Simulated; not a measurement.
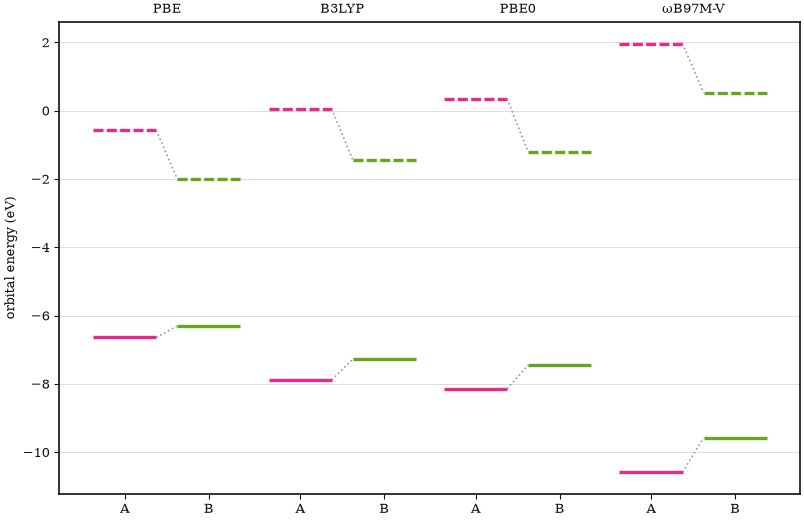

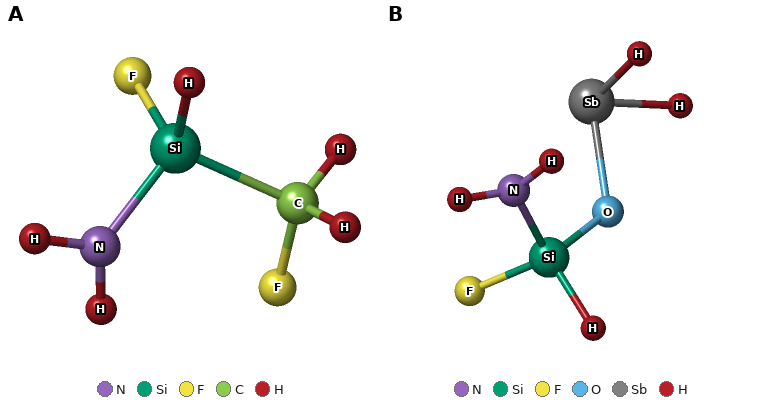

One change: A, CH₅F₂NSi (SMILES N[Si@H](F)CF), becomes B, SiSbNH₅OF (SMILES N[Si@@H](F)[O][SbH2]). CH₂F (bound through C) on Si is replaced by SbH₂O (bound through O). HOMO (solid) and LUMO (dashed) computed in def2-TZVPP at PBE0-D4/def2-TZVP geometries, both minima by their frequencies, gas phase. Empty levels above zero depend strongly on the basis.

What does the change do to HOMO and LUMO?

PBE: the HOMO rises by 0.33 eV, the LUMO falls by 1.43 eV, and the separation goes from 6.07 to 4.30 eV. B3LYP: the HOMO rises by 0.61 eV, the LUMO falls by 1.50 eV, and the separation goes from 7.94 to 5.83 eV. PBE0: the HOMO rises by 0.70 eV, the LUMO falls by 1.56 eV, and the separation goes from 8.49 to 6.23 eV. ωB97M-V: the HOMO rises by 1.00 eV, the LUMO falls by 1.44 eV, and the separation goes from 12.55 to 10.10 eV.

Do the functionals agree on the effect?

They agree on the direction for both levels; the HOMO shift lies between 0.33 and 1.00 eV and the LUMO shift between −1.56 and −1.43 eV, while the separations themselves differ by up to 6.5 eV between functionals.

Caveats: core potentials past krypton; spin-orbit coupling is left out, and with Sb it can shift these values; one conformer of each flexible molecule.
